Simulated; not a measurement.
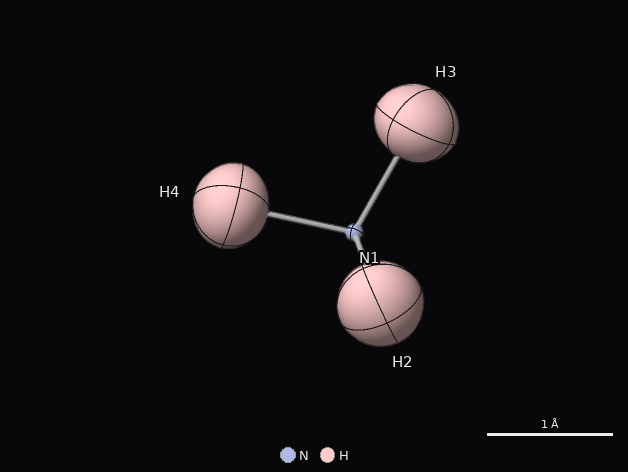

Displacement ellipsoids at the 50 % level, enlarged 3 times, from the internal vibrations of the free molecule (harmonic, no overall translation or rotation; no half-axis is drawn under 0.075 Å). Vibrations computed with RKS PBE0-D4/def2-TZVP. Temperature: 600 K.

List U_eq and the three principal root-mean-square amplitudes for each kind of atom.

```
      atom  U_eq (Å²)   rms amplitudes (Å)
        N1    0.00012  0.008, 0.008, 0.015
H2, H3, H4     0.0054  0.066, 0.076, 0.079
```

Time and hardware: the PBE0-D4/def2-TZVP vibrational analysis behind this (4 atoms in its input) needed 6.5 s (wall time) on 4 threads of Intel Xeon at 2.5 GHz. The host was shared, and the program was a development build.
